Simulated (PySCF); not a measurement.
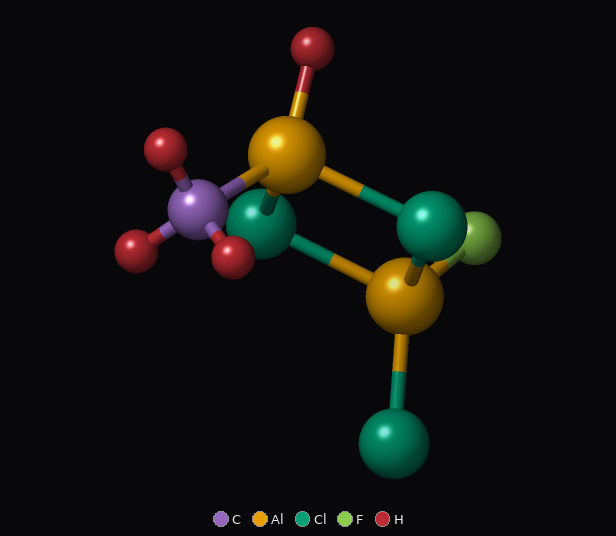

Computed geometry: GFN2-xTB optimisation. No frequency run is at hand to confirm it as a minimum. Method: ωB97X-D/def2-SVPD, gas phase (PySCF 2.14.0). Excitations: vertical, linear response.

Computed properties:

The species is CH4Al2Cl3F (`[CH3][Al@H-]1[Cl+][Al@@-]([F])([Cl])[Cl+]1`).
- dipole moment: 2.43 D
- HOMO energy (Kohn–Sham orbital): −10.35 eV
- LUMO energy (Kohn–Sham orbital): 1.06 eV
- HOMO–LUMO gap: 11.41 eV
- mean static polarisability: 93.5 bohr³
- lowest vertical singlet excitation: 7.02 eV
- its oscillator strength: 0.002
- brightest of the 8 lowest singlets: 8.51 eV
- its oscillator strength: 0.20

The geometry is semi-empirical. Around Al such bond lengths and angles can be off by a tenth of an ångström or more and by several degrees, and values that hang on the shape move with them.

The TDDFT wB97X-D/def2-SVPD run behind this (11 atoms in its input) took 81 s of wall time on one thread of Arm Neoverse N1, with a peak memory of 0.86 GiB. The host was shared, so the time is rough.
